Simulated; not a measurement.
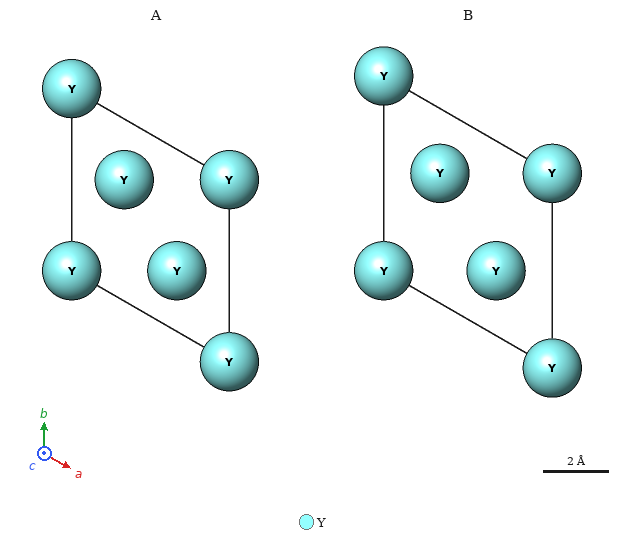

Two geometries of crystalline Y (built on the omega_191 type) (coarse preliminary run), drawn at one scale. One is the start of a relaxation, the other its converged end. Style: spheres-only. Shown: the cell of the calculation, along the c axis.

Computed with DFT r2SCAN, scalar-relativistic, plane waves, PAW. Set-up: plane-wave cutoff 500 eV; k-point mesh 3 × 3 × 6; occupations gaussian; smearing width 0.1 eV; no spin polarisation; cell and atoms relaxed; force threshold 0.04 eV/Å; at most 70 steps.

Which one is relaxed?

Structure A is the relaxed one. Case: omega type (P6/mmm, No. 191). The atoms keep their places relative to the cell (all moves are under 0.005 Å). The volume changes by −15.0 %, with a = b 6.040 → 5.649 Å (−6.5 %), c 3.703 → 3.597 Å (−2.9 %). Among the contacts that change: Y–Y 3.487 → 3.262 Å, Y–Y 3.703 → 3.597 Å. The space group stays P6/mmm (No. 191). After 3 accepted moves (4 points after the start) the energy has fallen by 109 meV per atom. All forces vanish by symmetry, so only the cell relaxes. The pressure goes from −4.98 to 0.00 GPa. At 1 point the geometry stayed and the basis and grid were re-selected for the new cell (energy shift of 0.5 meV per atom at most each time).

Timing: the r2SCAN cell relaxation behind this (3 atoms in its input) took 35 s of wall time on one thread (processor not recorded). The program was a development build.
